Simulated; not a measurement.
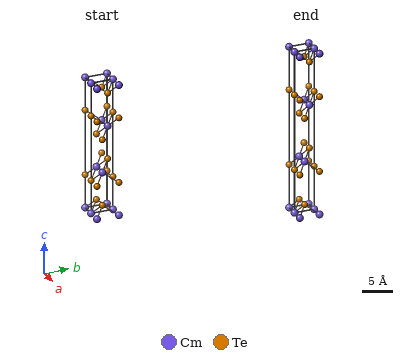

The structure of solid CmTe2 (built on the CdCl2 type) (coarse preliminary run) before (left) and after (right) a relaxation, at one scale.

Style: ball-and-stick. Shown: the conventional cell (3 times the calculation's cell), repeated 2 × 1 × 1 with one cell outlined, slightly off an axis. Lengths and directions refer to the drawn axes.

Method: DFT PBE+U, scalar-relativistic, plane waves, PAW. (plane-wave cutoff 420 eV; k-point mesh 4 × 4 × 4; occupations gaussian; smearing width 0.05 eV; U Cm 4.0 eV; collinear spin; cell relaxed at fixed volume; force threshold 0.04 eV/Å; at most 40 steps)

> What changed between the two?

After 8 accepted moves (11 points after the start) the energy has fallen by 183 meV per atom. The largest force component goes from 0.92 to 0.011 eV/Å. The pressure goes from −4.85 to −0.06 GPa. The line search rejected the trial step at point 6 of the run. The SCF was repeated twice at an unchanged geometry on a basis and grid sized afresh for the cell, which shifted the energy by 8.1 meV per atom at most. The largest moves relative to the cell, 0.43 Å, are those of Te atoms. Cm stays in place. The drawn cell changes at constant volume: a = b 4.897 → 4.406 Å (−10.0 %), c 22.208 → 27.436 Å (+23.5 %). Some distances before and after: Cm–Te 3.355 → 3.119 Å. Among the angles between lasting bonds that change: Te–Cm–Te 86.3° → 90.1°, Te–Cm–Te 93.7° → 89.9°, Cm–Te–Cm 93.7° → 89.9°. The space group stays R-3m (No. 166). The run may lie on a higher electronic state than the lowest, so the end point isn't shown to be the ground-state structure.

Cost: the PBE+U fixed-volume relaxation behind this (3 atoms in its input) took 63 s on 2 threads of Arm Neoverse V1, with a peak memory of 0.57 GiB. Launch command: `dft run input.yaml --threads 2 --pin off --max-ram 3072MiB --backend cpu --events-out ev --progress --plain --runs-dir out`. The host was shared, so the time is rough. The program was a development build.
